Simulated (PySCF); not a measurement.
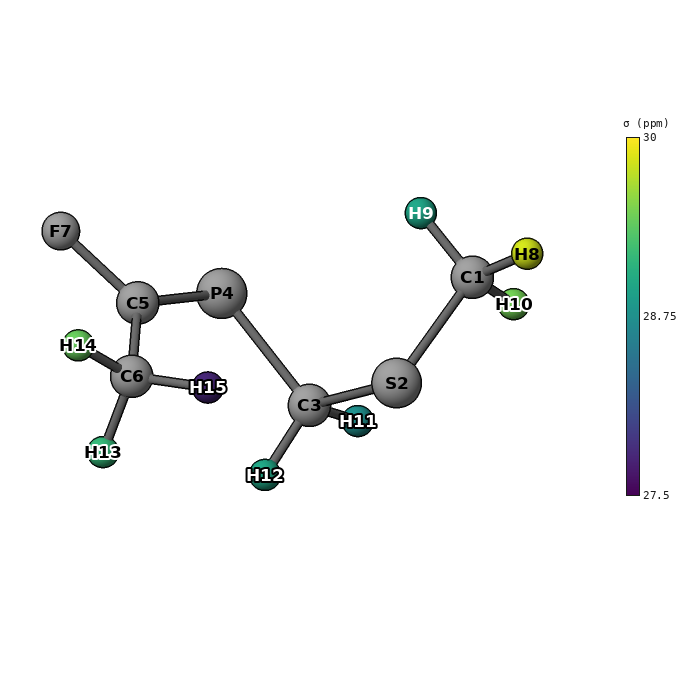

Atoms are coloured by their isotropic NMR shieldings (H only, the others grey). Geometry: an end point of a reaction path computed with GFN2-xTB. Level of theory: GIAO PBE0/pcSseg-1 NMR shielding, non-relativistic, gas phase (PySCF 2.14.0).

List the isotropic NMR shieldings of the H atoms.

| atom | σ (ppm) |
| --- | --- |
| H8 | 29.82 |
| H9 | 28.96 |
| H10 | 29.47 |
| H11 | 28.75 |
| H12 | 28.98 |
| H13 | 29.17 |
| H14 | 29.42 |
| H15 | 27.78 |

The PBE0/pcSseg-1 NMR shielding run behind this (15 atoms in its input) took 29 s on one thread (processor not recorded).
